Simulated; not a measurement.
# Dielectric response of BeTe (110) films, part 2 of 5

How well do thin zincblende BeTe (110) films screen a perpendicular field?

Plane-wave DFT, PBE, built-in PAW (the session's first sound run).

So far. Step 2 (Relaxation, 10 atoms, units 5): The gap is 1.57 eV, with the valence edge 5.25 eV and the conduction edge 3.68 eV under the upper vacuum level.

## (3) Single point on the relaxed film, 10 atoms, units 5

The film was relaxed beforehand; a single point on the relaxed positions gives its levels and potential.

The input, input.yaml:

```yaml
crystal:
  lattice:
    - [3.98101118, 0.0, 0.0]
    - [0.0, 5.63, 0.0]
    - [0.0, 0.0, 25.9620223562]
  atoms:
    - { symbol: Be, position: [0.5, 0.5536196101, 0.3639519414] }
    - { symbol: Te, position: [0.0, 0.7525832682, 0.3391452008] }
    - { symbol: Be, position: [0.0, -0.0212935455, 0.4204193609] }
    - { symbol: Te, position: [0.5, 0.2310400118, 0.4228477932] }
    - { symbol: Be, position: [0.5, 0.4822655368, 0.4999999995] }
    - { symbol: Te, position: [0.0, 0.7358357063, 0.500000001] }
    - { symbol: Be, position: [0.0, -0.0212935286, 0.5795806393] }
    - { symbol: Te, position: [0.5, 0.2310400273, 0.577152207] }
    - { symbol: Be, position: [0.5, 0.5536196272, 0.6360480582] }
    - { symbol: Te, position: [0.0, 0.7525832864, 0.6608547987] }
kpoints:
  mp_grid: { grid: [8, 6, 1] }
hamiltonian:
  xc: pbe
scf:
  occupations: { method: fixed }
  convergence: { dr2_threshold: 1.0e-09 }
efield:
  axis: 3
  dipole_correction: true
  ramp_position: 0.97
  ramp_width: 0.06
output:
  eigenvalues: true
  write_potential: true
  write_density: true
  volumetric_format: npy
```

Launch:

```console
dft run input.yaml --threads 4 --pin off --max-ram 8192MiB --backend cpu --events-out ev --progress --plain --runs-dir out
```

Numbers of over 12 decimals in the logs are rounded to 6 here.

The program printed:

```text
[...]
Crystal: 10 atoms, lattice volume = 581.889 Å³
Basis set: ecut = 420 eV, 11417 PW (Γ)
Bands: 55, of which v1, the nominal top of the filled ones, is band 45 counted from 1 (44 counted from 0)
Symmetry: 2 space group operations
k-points: 20 of 48 (time reversal used)
[...]
SCF iter   1: F=—  HF=-35366.073896 eV  |F-HF|=—  |Δ(HF+E_count)|=         —  Δρ=7.08e-4  dr2=4.91e-3  ethr=1.77e-3  p=0.000 e·Å  D=6.87e-10 V/Å  ΔV_dip=-0.00 eV  dr2_dipole=6.53e-10  V_vac-E_F(+/−)=5.23/5.23 eV  ⟨swp⟩=6.8  Hψ=4534  notcnv=0  defer=152
[...]
SCF iter   9: F=-35366.075132 eV  HF=-35366.075132 eV  |F-HF|=6.18e-10  |Δ(HF+E_count)|=   3.81e-9  Δρ=2.80e-7  dr2=5.67e-10  ethr=1.11e-12  p=0.000 e·Å  D=2.00e-7 V/Å  ΔV_dip=-0.00 eV  dr2_dipole=6.53e-12  V_vac-E_F(+/−)=5.25/5.25 eV  ⟨swp⟩=17.9  Hψ=6184  notcnv=0
SCF 1 converged in 9 iterations: F = -35366.075132 eV  dr2 = 5.67e-10
[...]
SCF converged after 9 iterations
Free energy (F): -35366.075132 eV
[...]
Internal energy: -35366.075132 eV  (E = F + TS)
E sigma→0 (E₀):  -35366.075132 eV
Fermi energy:    -0.436272 eV
Dipole field:    D = -0.000002 V/Å  (p = -0.000006 e·Å, saw-weighted, corrected)
Work function:   Φ+ = 5.2488 eV   Φ− = 5.2488 eV
[...]
--- Band table (eV; the first three rows and the last of 20) ---
  k-point 0: bands = [... 41 lower, -1.0976, -0.8401, -0.8319, -0.4363, 1.8577, 2.5746, 2.5801, 3.1205, ... 6 higher]
  k-point 1: bands = [... 41 lower, -1.0849, -0.9525, -0.9175, -0.6943, 1.9236, 2.6304, 2.7073, 2.9995, ... 6 higher]
  k-point 2: bands = [... 41 lower, -1.2827, -1.2559, -1.2426, -0.9263, 2.0532, 2.5908, 2.8029, 3.1637, ... 6 higher]
  k-point 19: bands = [... 41 lower, -2.1286, -1.9125, -1.2937, -1.2696, 1.9684, 2.5775, 3.3739, 3.4862, ... 6 higher]
```

Elapsed: 19 s, on 4 threads of Arm Neoverse V2, shared host; peak memory 1.4 GiB.

In the SCF lines HF is the Harris–Foulkes energy and dr2 the Hartree energy of the density residual, in eV; the loop may stop once dr2 is under the threshold and the program's other checks hold. Hψ counts applications of the Hamiltonian.

This step gave:

```
dipole along the normal : -5.84e-6 e·Å
```

Running mean over 1.991 Å of the planar mean; the ramp of the sawtooth is left out. Table of electron's electrostatic potential energy less the highest filled level by z:

| z (Å) | electron's electrostatic potential energy less the highest filled level (eV) |
| --- | --- |
| 4 | 5.25 |
| 6 | 5.21 |
| 8 | 2.67 |
| 10 | -1.50 |
| 12 | -0.844 |
| 14 | -0.845 |
| 16 | -1.48 |
| 18 | 2.76 |
| 20 | 5.21 |
| 22 | 5.25 |

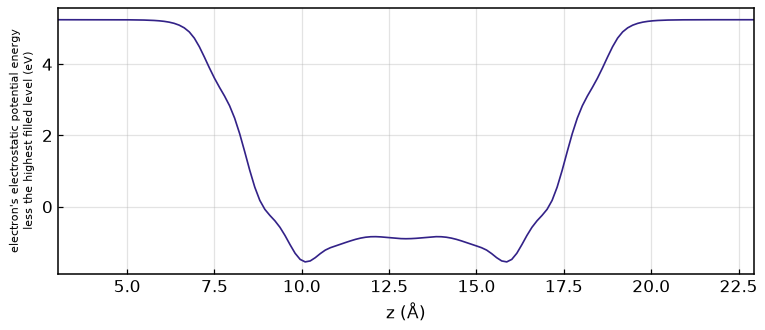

Electron's electrostatic potential energy less the highest filled level, plotted against z.

The gap is 1.57 eV, with the valence edge 5.25 eV and the conduction edge 3.68 eV under the upper vacuum level.

## (4) Atoms held, 10 atoms, units 5, field 0.1 V/Å

A sawtooth potential applies the field, turning back in the middle of the vacuum. With the dipole correction the typed value is the field outside the slab. The induced dipole is small, so the SCF threshold is tight.

Edit input.yaml of step 3 so:

```diff
@@ -22,3 +22,3 @@
   occupations: { method: fixed }
-  convergence: { dr2_threshold: 1.0e-09 }
+  convergence: { dr2_threshold: 1.0e-10 }
 efield:
@@ -28,4 +28,4 @@
   ramp_width: 0.06
+  amplitude: 0.1
 output:
-  eigenvalues: true
   write_potential: true
```

The program printed:

```text
[...]
Crystal: 10 atoms, lattice volume = 581.889 Å³
Basis set: ecut = 420 eV, 11417 PW (Γ)
Bands: 55, of which v1, the nominal top of the filled ones, is band 45 counted from 1 (44 counted from 0)
Symmetry: 2 space group operations
k-points: 20 of 48 (time reversal used)
[...]
SCF iter  13: F=-35366.081010 eV  HF=-35366.081010 eV  |F-HF|=4.37e-11  |Δ(HF+E_count)|=  1.60e-10  Δρ=5.00e-8  dr2=1.46e-11  ethr=1.00e-12  p=0.118 e·Å  D=3.66e-2 V/Å  ΔV_dip=-0.95 eV  dr2_dipole=2.05e-13  V_vac-E_F(+/−)=5.93/4.50 eV  ⟨swp⟩=19.1  Hψ=5602  notcnv=0
SCF 1 converged in 13 iterations: F = -35366.081010 eV  dr2 = 1.46e-11
[...]
SCF converged after 13 iterations
[...]
Free energy (F): -35366.081010 eV
[...]
Internal energy: -35366.081010 eV  (E = F + TS)
E sigma→0 (E₀):  -35366.081010 eV
Fermi energy:    -0.434829 eV
Dipole field:    D = 0.036559 V/Å  (p = 0.117564 e·Å, saw-weighted, corrected)
Work function:   not extracted (applied field tilts the vacuum); planar V_es + V_field profile in the machine report
[...]
--- Band table (eV; the first three rows and the last of 20) ---
  k-point 0: bands = [... 41 lower, -1.0992, -0.8411, -0.8296, -0.4348, 1.8556, 2.5616, 2.5888, 3.0956, ... 6 higher]
  k-point 1: bands = [... 41 lower, -1.0870, -0.9541, -0.9142, -0.6919, 1.9214, 2.6292, 2.7024, 2.9972, ... 6 higher]
  k-point 2: bands = [... 41 lower, -1.2832, -1.2728, -1.2214, -0.9240, 2.0499, 2.5914, 2.7993, 3.1362, ... 6 higher]
  k-point 19: bands = [... 41 lower, -2.1323, -1.9124, -1.3082, -1.2521, 1.9638, 2.5807, 3.3726, 3.4832, ... 6 higher]
```

Wall time 22 s (4 threads); peak memory 1.4 GiB; 86 s of CPU time.

This step gave:

```yaml
gap_on_the_k_mesh: 1.568 eV
dipole_along_the_normal: 0.1176 e·Å
```

The dipole is 0.118 e·Å, and the gap on the mesh 1.568 eV.

## (5) Atoms held, 10 atoms, units 5, field -0.1 V/Å

Edit input.yaml of step 4 so:

```diff
@@ -28,3 +28,3 @@
   ramp_width: 0.06
-  amplitude: 0.1
+  amplitude: -0.1
 output:
```

The program printed:

```text
[...]
Crystal: 10 atoms, lattice volume = 581.889 Å³
Basis set: ecut = 420 eV, 11417 PW (Γ)
Bands: 55, of which v1, the nominal top of the filled ones, is band 45 counted from 1 (44 counted from 0)
Symmetry: 2 space group operations
k-points: 20 of 48 (time reversal used)
[...]
k-point 0: bands = [... 41 lower, -1.0992, -0.8411, -0.8296, -0.4348, 1.8556, 2.5616, 2.5888, 3.0956, ... 6 higher]
  k-point 1: bands = [... 41 lower, -1.0870, -0.9541, -0.9142, -0.6919, 1.9214, 2.6292, 2.7024, 2.9972, ... 6 higher]
  k-point 2: bands = [... 41 lower, -1.2832, -1.2728, -1.2214, -0.9240, 2.0499, 2.5914, 2.7993, 3.1362, ... 6 higher]
  k-point 19: bands = [... 41 lower, -2.1323, -1.9124, -1.3082, -1.2521, 1.9638, 2.5807, 3.3726, 3.4832, ... 6 higher]
[key lines of the parts left out:]
SCF converged after 13 iterations
Free energy (F): -35366.081010 eV
Fermi energy:    -0.434829 eV
Dipole field:    D = -0.036559 V/Å  (p = -0.117564 e·Å, saw-weighted, corrected)
```

The job ended after 22 s (4 threads; peak memory 1.4 GiB).

The dipole is -0.118 e·Å, and the gap on the mesh 1.568 eV.

## (6) Response with the atoms held, 10 atoms, units 5

This step: plane-wave DFT, PBE, built-in PAW; response to a field along the normal, atoms held.

The two fields give this film's response with the atoms held: the electronic part.

Numbers from this step:

| Quantity | Value |
| --- | --- |
| equivalent conductor thickness p/(ε₀AE) | 9.491 Å |
| distance between the outer atoms | 8.352 Å |
| thickness | 9.953 Å |
| inner field over outer field | 0.1303 |
| local ε in the middle | 7.675 |

Local field over the applied field, running mean. From the potentials at -0.1 and 0.1 V/Å; running mean over 1.991 Å, taken twice. The local field over applied field by z:

| z (Å) | local field over applied field |
| --- | --- |
| 4 | 0.999 |
| 6 | 0.928 |
| 8 | 0.434 |
| 10 | 0.125 |
| 12 | 0.133 |
| 14 | 0.134 |
| 16 | 0.126 |
| 18 | 0.445 |
| 20 | 0.932 |

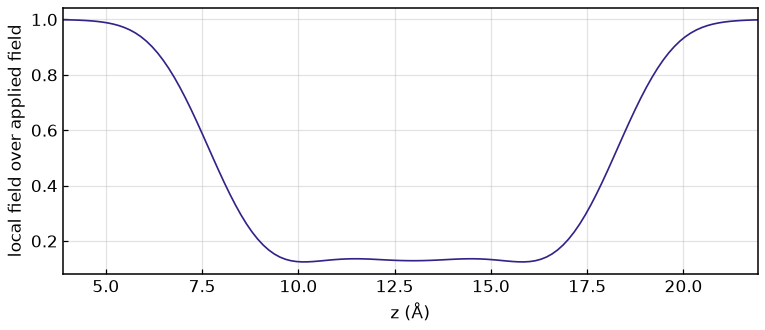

Local field over applied field against z.

The induced electron density oscillates, so the rows of the table below give means over windows of 2.02 Å about each position, cut where the curve ends. Its maxima inside the range that stand out by 2 % of the span (Å: e/Å³ per V/Å): 7.6: 0.00290, 9.4: 7.8e-4, 11.5: 9.1e-4, 13.6: 7.6e-4, 15.6: 0.00104, 16.9: -6.3e-4. Its minima: 9.1: 6.3e-4, 10.4: -0.00104, 12.4: -7.7e-4, 14.4: -9.1e-4, 16.6: -7.8e-4, 18.3: -0.00290.

Electrons, planar mean, per unit field. Induced electron density against z; means over each step:

| z (Å) | induced electron density (e/Å³ per V/Å) |
| --- | --- |
| 4.90 | 6.0e-5 |
| 6.92 | 0.00159 |
| 8.94 | 9.1e-4 |
| 10.96 | -6.5e-5 |
| 12.98 | -6.2e-7 |
| 15.00 | 6.7e-5 |
| 17.02 | -9.2e-4 |
| 19.04 | -0.00159 |
| 21.06 | -6.4e-5 |

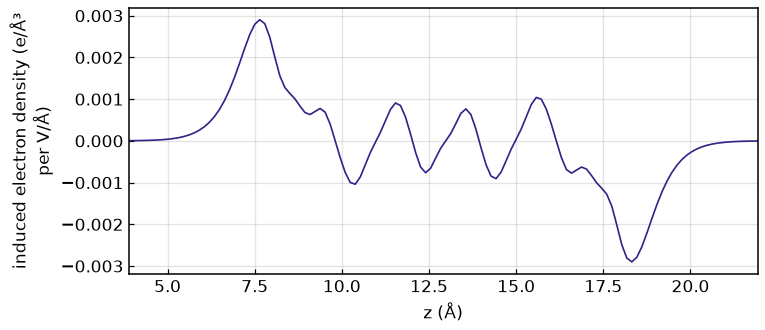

Induced electron density, plotted against z.

By hand: between -0.1 and 0.1 V/Å the dipole changes by 0.2351 e·Å, a slope of 1.176 e·Å²/V. A perfect conductor of thickness t has p = ε₀AEt, so t = 180.95 × 1.176 / 22.413 = 9.49 Å (e/ε₀ = 180.95 V·Å, A in Å²).

The induced dipole is that of a conductor 9.49 Å thick.

## (7) Field on, atoms free, 10 atoms, field 0.05 V/Å

This step: plane-wave DFT, PBE, built-in PAW.

Now the atoms may follow the field. A weak field makes forces of meV/Å to tens of meV/Å, so the force tolerance is set well below the usual one.

Edit input.yaml of step 5 so:

```diff
@@ -28,3 +28,6 @@
   ramp_width: 0.06
-  amplitude: -0.1
+  amplitude: 0.05
+relax:
+  f_tol: 0.0006
+  max_steps: 70
 output:
```

The program printed:

```text
[...]
Crystal: 10 atoms, lattice volume = 581.889 Å³
Basis set: ecut = 420 eV, 11417 PW (Γ), exchange–correlation on 54×80×360 points (8 copies of the dense FFT grid, shifted against one another)
Bands: 55, of which v1, the nominal top of the filled ones, is band 45 counted from 1 (44 counted from 0)
Symmetry: 2 space group operations
k-points: 20 of 48 (time reversal used)
[...]
SCF iter  13: F=-35366.076380 eV  HF=-35366.076380 eV  |F-HF|=5.09e-11  |Δ(HF+E_count)|=  1.38e-10  Δρ=5.12e-8  dr2=1.60e-11  ethr=1.00e-12  p=0.059 e·Å  D=1.83e-2 V/Å  ΔV_dip=-0.47 eV  dr2_dipole=3.29e-13  V_vac-E_F(+/−)=5.59/4.88 eV  ⟨swp⟩=7.1  Hψ=5147  notcnv=0
SCF 1 converged in 13 iterations: F = -35366.076380 eV  dr2 = 1.60e-11
[...]
relax step   1: F+E_penalty+E_count = -35366.07638048 eV  Δ(F+E_penalty+E_count) = +0.000e0 eV  max|allowed force component| = 1.102e-2 eV/Å  Δτ_max = 0.0000 Å  (13 SCF iters, accepted)
[...]
SCF iter   8: F=-35366.076398 eV  HF=-35366.076398 eV  |F-HF|=7.28e-12  |Δ(HF+E_count)|=  3.13e-10  Δρ=5.67e-8  dr2=1.45e-11  ethr=1.00e-12  p=0.061 e·Å  D=1.89e-2 V/Å  ΔV_dip=-0.49 eV  dr2_dipole=3.70e-14  V_vac-E_F(+/−)=5.58/4.88 eV  ⟨swp⟩=7.1  Hψ=4976  notcnv=0
SCF 2 converged in 8 iterations: F = -35366.076398 eV  dr2 = 1.45e-11
relax step   2: F+E_penalty+E_count = -35366.07639817 eV  Δ(F+E_penalty+E_count) = -1.769e-5 eV  max|allowed force component| = 9.342e-3 eV/Å  Δτ_max = 0.0022 Å  (8 SCF iters, accepted)
SCF iter   1: F=—  HF=-35366.076400 eV  |F-HF|=—  |Δ(HF+E_count)|=         —  Δρ=2.87e-5  dr2=8.25e-6  ethr=2.98e-7  p=0.061 e·Å  D=1.89e-2 V/Å  ΔV_dip=-0.49 eV  dr2_dipole=2.57e-6  V_vac-E_F(+/−)=5.58/4.88 eV  ⟨swp⟩=3.5  Hψ=2050  notcnv=0  defer=160
[...]
SCF iter   7: F=-35366.076413 eV  HF=-35366.076413 eV  |F-HF|=5.82e-11  |Δ(HF+E_count)|=  5.68e-10  Δρ=8.37e-8  dr2=4.46e-11  ethr=1.00e-12  p=0.060 e·Å  D=1.87e-2 V/Å  ΔV_dip=-0.48 eV  dr2_dipole=6.82e-13  V_vac-E_F(+/−)=5.58/4.88 eV  ⟨swp⟩=7.3  Hψ=5063  notcnv=0
SCF 3 converged in 7 iterations: F = -35366.076413 eV  dr2 = 4.46e-11
relax step   3: F+E_penalty+E_count = -35366.07641347 eV  Δ(F+E_penalty+E_count) = -1.530e-5 eV  max|allowed force component| = 1.213e-3 eV/Å  Δτ_max = 0.0014 Å  (7 SCF iters, accepted)
SCF iter   1: F=—  HF=-35366.076414 eV  |F-HF|=—  |Δ(HF+E_count)|=         —  Δρ=9.68e-6  dr2=6.07e-7  ethr=8.30e-9  p=0.060 e·Å  D=1.87e-2 V/Å  ΔV_dip=-0.48 eV  dr2_dipole=5.85e-8  V_vac-E_F(+/−)=5.58/4.88 eV  ⟨swp⟩=3.7  Hψ=2038  notcnv=0  defer=160
[...]
SCF iter   6: F=-35366.076414 eV  HF=-35366.076414 eV  |F-HF|=3.64e-11  |Δ(HF+E_count)|=  2.26e-10  Δρ=5.18e-8  dr2=2.00e-11  ethr=1.00e-12  p=0.060 e·Å  D=1.87e-2 V/Å  ΔV_dip=-0.48 eV  dr2_dipole=3.01e-13  V_vac-E_F(+/−)=5.58/4.88 eV  ⟨swp⟩=7.0  Hψ=4942  notcnv=0
SCF 4 converged in 6 iterations: F = -35366.076414 eV  dr2 = 2.00e-11
relax step   4: F+E_penalty+E_count = -35366.07641391 eV  Δ(F+E_penalty+E_count) = -4.371e-7 eV  max|allowed force component| = 3.597e-4 eV/Å  Δτ_max = 0.0004 Å  (6 SCF iters, accepted)
NSCF: frozen V_eff on 20 k-points
[...]
SCF converged after 6 iterations
[...]
Free energy (F): -35366.076414 eV
[...]
Internal energy: -35366.076414 eV  (E = F + TS)
E sigma→0 (E₀):  -35366.076414 eV
Fermi energy:    -0.436629 eV
Dipole field:    D = 0.018662 V/Å  (p = 0.060012 e·Å, saw-weighted, corrected)
Work function:   not extracted (applied field tilts the vacuum); planar V_es + V_field profile in the machine report
[...]
--- Forces (eV/Å), atoms counted from 1 ---
  atom   1  Be     0.00000000    -0.00016941     0.00009456
  atom   2  Te     0.00000000     0.00001919    -0.00023212
  atom   3  Be     0.00000000     0.00015501     0.00011273
  atom   4  Te     0.00000000    -0.00000050    -0.00029401
  atom   5  Be     0.00000000     0.00005854     0.00018063
  atom   6  Te     0.00000000    -0.00035935     0.00011699
  atom   7  Be     0.00000000    -0.00004438     0.00030605
  atom   8  Te     0.00000000     0.00031005    -0.00003583
  atom   9  Be     0.00000000     0.00001643    -0.00003377
  atom  10  Te     0.00000000     0.00001825    -0.00021668
  max |Σ_I F_I| component: 3.84e-6 eV/Å
--- Band table (eV; the first three rows and the last of 20) ---
  k-point 0: bands = [... 41 lower, -1.0981, -0.8402, -0.8319, -0.4366, 1.8569, 2.5705, 2.5831, 3.1136, ... 6 higher]
  k-point 1: bands = [... 41 lower, -1.0858, -0.9527, -0.9170, -0.6944, 1.9229, 2.6303, 2.7060, 2.9986, ... 6 higher]
  k-point 2: bands = [... 41 lower, -1.2829, -1.2619, -1.2365, -0.9261, 2.0524, 2.5909, 2.8021, 3.1556, ... 6 higher]
  k-point 19: bands = [... 41 lower, -2.1291, -1.9128, -1.2987, -1.2643, 1.9676, 2.5785, 3.3733, 3.4858, ... 6 higher]
--- Relaxed structure (4 steps of the walk, 4 accepted, 0 SCFs on fresh bases) ---
  F+E_penalty+E_count = -35366.07641391 eV   max|allowed force component| = 3.597e-4 eV/Å
  atoms:
    - { symbol: Be, position: [0.5, 0.553369, 0.363969] }
    - { symbol: Te, position: [0.0, 0.752337, 0.339113] }
    - { symbol: Be, position: [0.0, -0.021334, 0.420433] }
    - { symbol: Te, position: [0.5, 0.230946, 0.422834] }
    - { symbol: Be, position: [0.5, 0.482371, 0.500023] }
    - { symbol: Te, position: [0.0, 0.735912, 0.499971] }
    - { symbol: Be, position: [0.0, -0.021210, 0.579617] }
    - { symbol: Te, position: [0.5, 0.231129, 0.577142] }
    - { symbol: Be, position: [0.5, 0.553724, 0.636065] }
    - { symbol: Te, position: [0.0, 0.752757, 0.660834] }
```

It took 47 s on 4 threads; peak memory 1.2 GiB; 3.1 min of CPU time.

No atom moved by 0.005 Å in the relaxation.

Numbers from this step:

- gap on the k-mesh: 1.573 eV
- dipole along the normal: 0.06001 e·Å

The relaxation took 4 steps and lowered the energy by 3.3e-5 eV; the largest force on the free atoms ends at 3.6e-4 eV/Å.

The dipole is 0.0600 e·Å, and the gap on the mesh 1.573 eV.

## (8) Relaxing in the field, 10 atoms, field -0.05 V/Å

The opposite sign, again from the field-free geometry; the difference of the two cancels what relaxes without a field.

Edit input.yaml of step 7 so:

```diff
@@ -28,3 +28,3 @@
   ramp_width: 0.06
-  amplitude: 0.05
+  amplitude: -0.05
 relax:
```

The program printed:

```text
[...]
Crystal: 10 atoms, lattice volume = 581.889 Å³
Basis set: ecut = 420 eV, 11417 PW (Γ), exchange–correlation on 54×80×360 points (8 copies of the dense FFT grid, shifted against one another)
Bands: 55, of which v1, the nominal top of the filled ones, is band 45 counted from 1 (44 counted from 0)
Symmetry: 2 space group operations
k-points: 20 of 48 (time reversal used)
[...]
- { symbol: Be, position: [0.0, -0.021210, 0.420383] }
    - { symbol: Te, position: [0.5, 0.231129, 0.422858] }
    - { symbol: Be, position: [0.5, 0.482371, 0.499977] }
    - { symbol: Te, position: [0.0, 0.735912, 0.500029] }
    - { symbol: Be, position: [0.0, -0.021334, 0.579567] }
    - { symbol: Te, position: [0.5, 0.230946, 0.577166] }
    - { symbol: Be, position: [0.5, 0.553369, 0.636031] }
    - { symbol: Te, position: [0.0, 0.752337, 0.660887] }
[key lines of the parts left out:]
SCF converged after 6 iterations
Free energy (F): -35366.076414 eV
Fermi energy:    -0.436629 eV
Dipole field:    D = -0.018662 V/Å  (p = -0.060012 e·Å, saw-weighted, corrected)
```

Wall time 47 s (4 threads); peak memory 1.2 GiB; 3.1 min of CPU time.

No atom moved by 0.005 Å in the relaxation.

The relaxation took 4 steps and lowered the energy by 3.3e-5 eV; the largest force on the free atoms ends at 3.6e-4 eV/Å.

The dipole is -0.0600 e·Å, and the gap on the mesh 1.573 eV.

## (9) Response with the atoms relaxed, 10 atoms, units 5

This step: plane-wave DFT, PBE, built-in PAW; response to a field along the normal, atoms relaxed.

The two relaxed runs give the static response.

Numbers from this step:

- equivalent conductor thickness p/(ε₀AE): 9.690 Å
- distance between the outer atoms: 8.353 Å
- inner field over outer field: 0.1228
- local ε in the middle: 8.141

Local field over the applied field, running mean. From the potentials at -0.05 and 0.05 V/Å; running mean over 1.991 Å, taken twice. The local field over applied field by z:

| z (Å) | local field over applied field |
| --- | --- |
| 4 | 0.999 |
| 5 | 0.988 |
| 6 | 0.918 |
| 7 | 0.732 |
| 8 | 0.448 |
| 9 | 0.196 |
| 10 | 0.0859 |
| 11 | 0.0939 |
| 12 | 0.119 |
| 13 | 0.118 |
| 14 | 0.118 |
| 15 | 0.0931 |
| 16 | 0.0872 |
| 17 | 0.203 |
| 18 | 0.459 |
| 19 | 0.742 |
| 20 | 0.923 |
| 21 | 0.989 |

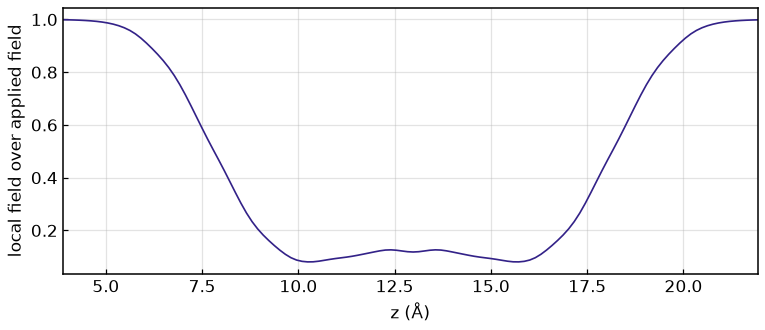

Local field over applied field against z.

The induced dipole is that of a conductor 9.69 Å thick.

[end of part 2 of 5]

[Logs are printed without paths, hosts, clocks, repeated set-up lines and the standing remarks that a program may print on its own settings, such as how far it seeks lower states.]

[Hosts, paths, dates, database ids (printed as entryN), source tags and the programs' standing remarks are cut or masked in the printed files.]

[Maps of the electrostatic potential energy from the program leave out the sawtooth potential of an applied field or a dipole correction, so their vacuum need not be flat; planar profiles and work functions include it.]
